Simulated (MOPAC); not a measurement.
# C3H5Se (SMILES C=CC[Se]): PM6-D3

Wanted: a structure relaxation of C3H5Se. 

The results are computed with MOPAC 23.2.5.

11 further runs of the same task are left out: 2 that didn't finish, 9 set aside as unsound or not needed.

## 1. Starting point

C3H5Se has 9 atoms, charge 0, and is taken as a doublet. As SMILES, `C=CC[Se]`. All atoms were displaced at random from a relaxed shape. The run starts from this shape.

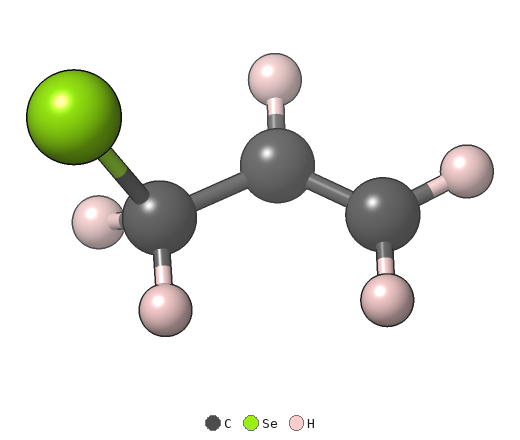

Viewed from a chosen angle; carbon dark grey, selenium green, hydrogen pink.

## 2. A geometry optimisation at PM6-D3

Contents of run.mop:

```
PM6-D3 GRADIENTS EF CYCLES=300 UHF PRECISE GNORM=0.01 DISP AUX(PRECISION=6) T=10M THREADS=1
C3H5Se

C      0.337029     1.316202    -0.482005
C      0.093482     0.366479     0.407767
C     -0.426833    -0.968126     0.087601
Se     0.908589    -2.342393     0.462154
H      0.172309     1.136243    -1.555568
H      0.755033     2.263222    -0.205282
H      0.281789     0.557181     1.469020
H     -0.747162    -1.069052    -0.959067
H     -1.284638    -1.248486     0.704919
```

Started as:

```sh
mopac run.mop
```

run.out:

```text
MOPAC v23.2.5
PM6-D3 CALCULATION RESULTS
[...]
 *  GNORM      - EXIT WHEN GRADIENT NORM DROPS BELOW 0.010
[...]
           Empirical Formula: C3 H5 Se  =     9 atoms
      MOLECULAR POINT GROUP   :   C1
[...]
 CYCLE:     1 TIME:   0.074 TIME LEFT: 10.00M  GRAD.:    59.023 HEAT:  39.61664
[...]
 CYCLE:    44 TIME:   0.004 TIME LEFT: 10.00M  GRAD.:     0.007 HEAT:  38.15836
[...]
     SCF FIELD WAS ACHIEVED
[...]
                              SUM =         38.15836 KCAL/MOL = FINAL HEAT OF FORMATION
          TOTAL ENERGY            =       -575.27550 EV
          ELECTRONIC ENERGY       =      -1853.96525 EV
          CORE-CORE REPULSION     =       1278.68975 EV
          COSMO AREA              =        118.63 SQUARE ANGSTROMS
          COSMO VOLUME            =        106.32 CUBIC ANGSTROMS
          GRADIENT NORM           =          0.00703          =       0.00234 PER ATOM
          IONIZATION POTENTIAL    =          8.277805 EV
          ALPHA SOMO LUMO (EV)    =         -8.913  0.113
          BETA  SOMO LUMO (EV)    =         -8.278 -2.282
          NO. OF ALPHA ELECTRONS  =         12
          NO. OF BETA  ELECTRONS  =         11
          MOLECULAR WEIGHT        =        120.0325         POINT GROUP:  C1
[...]
                             CARTESIAN COORDINATES
   1    C        0.419948245     1.231453348    -0.489004628
   2    C        0.032320254     0.366345412     0.448331946
   3    C       -0.481014791    -0.997832807     0.144489484
   4   Se        0.935224469    -2.285307095     0.409032325
   5    H        0.395172681     1.026551624    -1.548790085
   6    H        0.801027204     2.216058028    -0.260509191
   7    H        0.078671597     0.622868320     1.510936995
   8    H       -0.881556774    -1.073162582    -0.890050330
   9    H       -1.339804355    -1.262907088     0.800363506
           Empirical Formula: C3 H5 Se  =     9 atoms
      MOLECULAR POINT GROUP   :   C1
[...]
              NET ATOMIC CHARGES AND DIPOLE CONTRIBUTIONS
  ATOM NO.   TYPE          CHARGE      No. of ELECS.   s-Pop       p-Pop
    1          C          -0.382141        4.3821     1.11821     3.26393
    2          C          -0.044821        4.0448     1.10450     2.94032
    3          C          -0.396632        4.3966     1.09353     3.30310
    4         Se           0.013289        5.9867     1.99203     3.99468
    5          H           0.154209        0.8458     0.84579
    6          H           0.155624        0.8444     0.84438
    7          H           0.137929        0.8621     0.86207
    8          H           0.181274        0.8187     0.81873
    9          H           0.181268        0.8187     0.81873
 DIPOLE           X         Y         Z       TOTAL
 POINT-CHG.    -0.792     0.211     0.133     0.831
 HYBRID        -0.239     0.127    -0.118     0.295
 SUM           -1.031     0.338     0.015     1.086
[...]
                    (S**2)  =    0.757848
[...]
 * JOB ENDED NORMALLY *
[...]
```

It took 0.18 s on 1 thread of Intel Xeon 6975P-C (Granite Rapids), shared host.

Steps, from the record of the run:

| step | energy from the first frame kept (eV) | largest force (eV/Å) |
| --- | --- | --- |
| 0 | 0.0000 | 1.5977 |
| 2 | -0.0380 | 0.3953 |
| 4 | -0.0483 | 0.8155 |
| 6 | -0.0548 | 0.1067 |
| 8 | -0.0564 | 0.1203 |
| 10 | -0.0566 | 0.1274 |
| 12 | -0.0572 | 0.0291 |
| 14 | -0.0574 | 0.0304 |
| 16 | -0.0577 | 0.0338 |
| 18 | -0.0582 | 0.0470 |
| 20 | -0.0592 | 0.0635 |
| 22 | -0.0618 | 0.0730 |
| 24 | -0.0627 | 0.0282 |
| 26 | -0.0629 | 0.0220 |
| 28 | -0.0630 | 0.0164 |
| 30 | -0.0631 | 0.0152 |
| 32 | -0.0632 | 0.0163 |
| 34 | -0.0632 | 0.0058 |
| 36 | -0.0632 | 0.0021 |
| 38 | -0.0632 | 0.0021 |
| 40 | -0.0632 | 0.0013 |
| 42 | -0.0632 | 0.0003 |
| 43 | -0.0632 | 0.0002 |

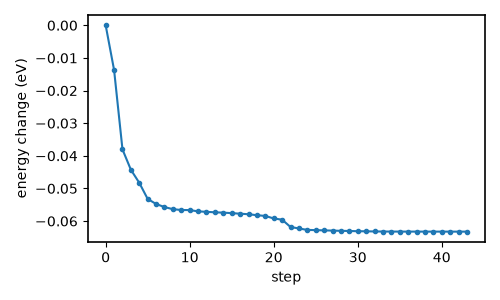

Energy along the run.

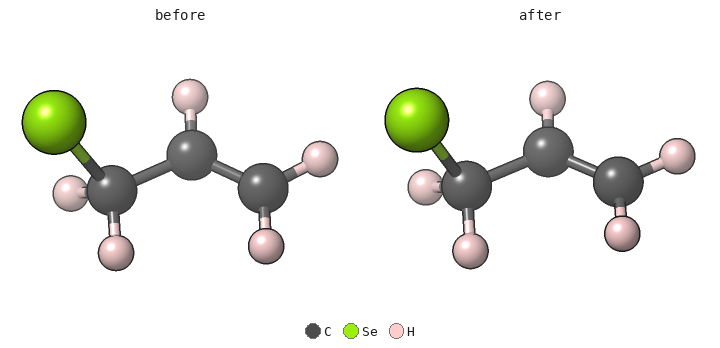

Before and after, at one scale.

After the run. Bond lengths: C1–C2 1.333 Å, C2–C3 1.489 Å, C3–Se4 1.932 Å, C1–H5 1.080 Å, C1–H6 1.080 Å, C2–H7 1.094 Å, C3–H8 1.112 Å, C3–H9 1.113 Å. Some angles: C1–C2–C3 123.5°, C2–C3–Se4 109.3°, C1–C2–H7 121.2°, C3–C2–H7 115.3°, C2–C1–H5 124.1°, C2–C1–H6 123.0°, C2–C3–H8 112.1°, C2–C3–H9 111.4°, Se4–C3–H8 110.3°, Se4–C3–H9 109.0°.

## 3. Summary of results

At PM6-D3:

| quantity | value |
| --- | --- |
| total energy at the end | -21.14098 Eh |
| dipole moment | 1.09 D |
| HOMO energy (over α and β) | -8.28 eV |
| LUMO energy (over α and β) | -2.28 eV |
| dispersion energy | -6.43 kJ/mol |
| heat of formation | 38.2 kcal/mol |
| ⟨S²⟩ | 0.758 |

What this shows: At the final geometry: Bond lengths: C1–C2 1.333 Å, C2–C3 1.489 Å, C3–Se4 1.932 Å, C1–H5 1.080 Å, C1–H6 1.080 Å, C2–H7 1.094 Å, C3–H8 1.112 Å, C3–H9 1.113 Å. Some angles: C1–C2–C3 123.5°, C2–C3–Se4 109.3°, C1–C2–H7 121.2°, C3–C2–H7 115.3°, C2–C1–H5 124.1°, C2–C1–H6 123.0°, C2–C3–H8 112.1°, C2–C3–H9 111.4°, Se4–C3–H8 110.3°, Se4–C3–H9 109.0°. The optimisation took 43 steps and changed the energy by -0.063 eV.
